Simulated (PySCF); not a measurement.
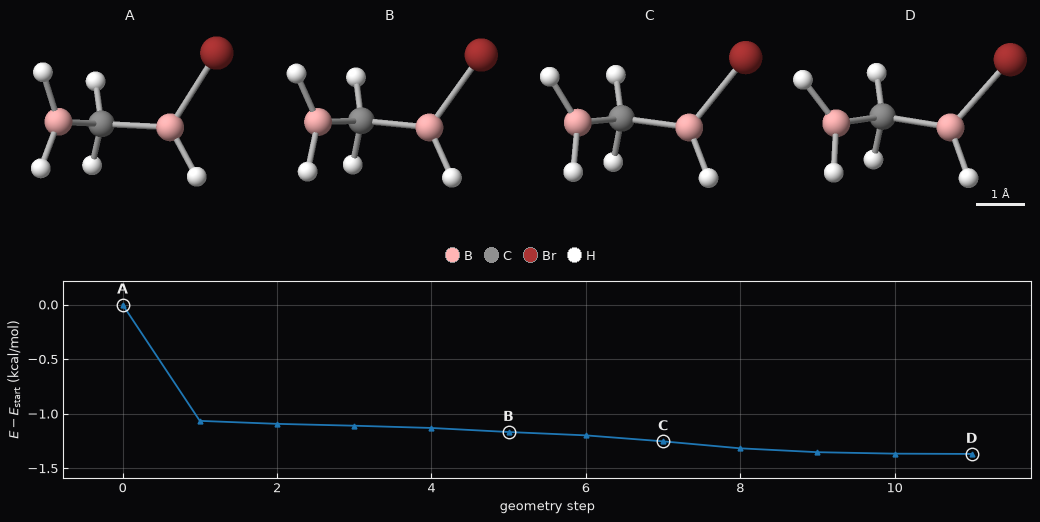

Frames of a relaxation of CH₅B₂Br, marked on the history of the run. Style: ball-and-stick. Shown at a tilt.

The start comes from GFN2-xTB. Its atoms were then displaced at random by about 0.01 Å.

The calculation used PBE0-D3(BJ)/def2-SVP geometry optimisation, gas phase in PySCF 2.14.0, density-fitted response routines. 

What happens along the run?

Answer. An H atom moves most after the best rigid fit: 0.47 Å. Largest moves by element: H 0.47 Å, Br 0.42 Å, C 0.16 Å, B 0.06 Å. Near-neighbour distances that change, for instance: C–H 1.074 → 1.110 Å, B–H 1.180 → 1.210 Å, B–C 1.544 → 1.560 Å, B–Br 1.898 → 1.910 Å. Bond angles that change, for instance: B–C–H 111.2° → 103.9°, B–C–H 109.5° → 103.4°, B–C–H 110.2° → 114.6°. Among other motions, groups turn about B–C by about 20°. After 11 geometry steps the energy has fallen by 1.37 kcal/mol. From step 0 to 5: an H atom moves most (0.16 Å), energy −1.17 kcal/mol. From step 5 to 7: an H atom moves most (0.17 Å), energy −0.09 kcal/mol. From step 7 to 11: an H atom moves most (0.17 Å), energy −0.12 kcal/mol.

The PBE0-D3(BJ)/def2-SVP geometry optimisation behind this (9 atoms in its input) took 37 s of wall time on one thread of Arm Neoverse V1, with a peak memory of 0.41 GiB. The host was shared with other jobs.
